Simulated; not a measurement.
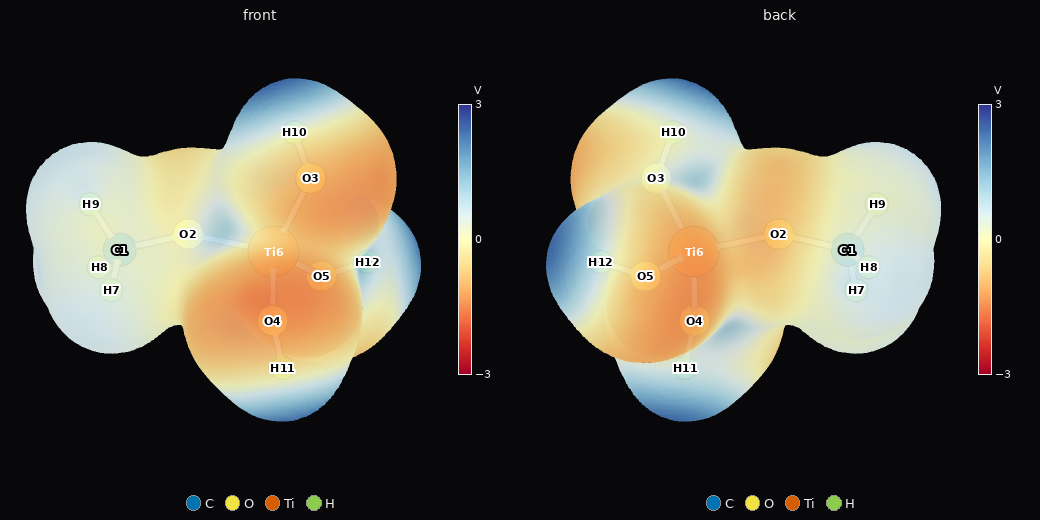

Figure 1: CH6O4Ti (SMILES C[O][Ti]([OH])([OH])[OH]). The electrostatic potential painted on the density surface at 0.002 e/bohr³, seen from the front and from behind; red is negative and blue positive.

Geometry: PBE0-D4/def2-SVP.

Level of theory: isolated molecule in a Gaussian basis; Kohn-Sham density functional theory, functional PBE0.

The calculation's input:

```
crystal:
  periodic: [false, false, false]
  atoms:
    - {symbol: C, position_ang: [1.778002, 0.970175, -0.881338]}
    - {symbol: O, position_ang: [0.517654, 0.656128, -0.401051]}
    - {symbol: O, position_ang: [-2.004531, 1.628008, 0.717872]}
    - {symbol: O, position_ang: [-1.578415, 1.581134, -2.164333]}
    - {symbol: O, position_ang: [-1.883439, -0.937173, -0.713900]}
    - {symbol: Ti, position_ang: [-1.236348, 0.731860, -0.624966]}
    - {symbol: H, position_ang: [1.719986, 1.558995, -1.814952]}
    - {symbol: H, position_ang: [2.356491, 0.052093, -1.087362]}
    - {symbol: H, position_ang: [2.341343, 1.562934, -0.138719]}
    - {symbol: H, position_ang: [-1.631146, 1.956408, 1.540121]}
    - {symbol: H, position_ang: [-1.804338, 1.198271, -3.016736]}
    - {symbol: H, position_ang: [-2.673082, -1.285742, -0.290265]}
basis:
  gaussian: {orbitals: def2-SVPD}
hamiltonian: {xc: {name: PBE0}}
output: {forces: true, orbitals: {seedname: orbitals}}
```

Run with:

```sh
dft run input.yaml --threads 2 --pin off --max-ram 6090MiB --events-out events.jsonl --progress --plain --runs-dir runs
```

Q: Which sites attract a positive test charge, and which a negative one?

A: A positive charge is drawn to the negative regions and a negative charge to the positive ones. The most negative region (about −1.5 V) lies over O4, the most positive (about +2.4 V) over H10, H11 and H12. O4 is a likely acceptor of a hydrogen bond.

The run behind this (12 atoms in its input) took 9.3 s of wall time on 2 threads of Arm Neoverse V2. The host was shared, and the program was a development build.
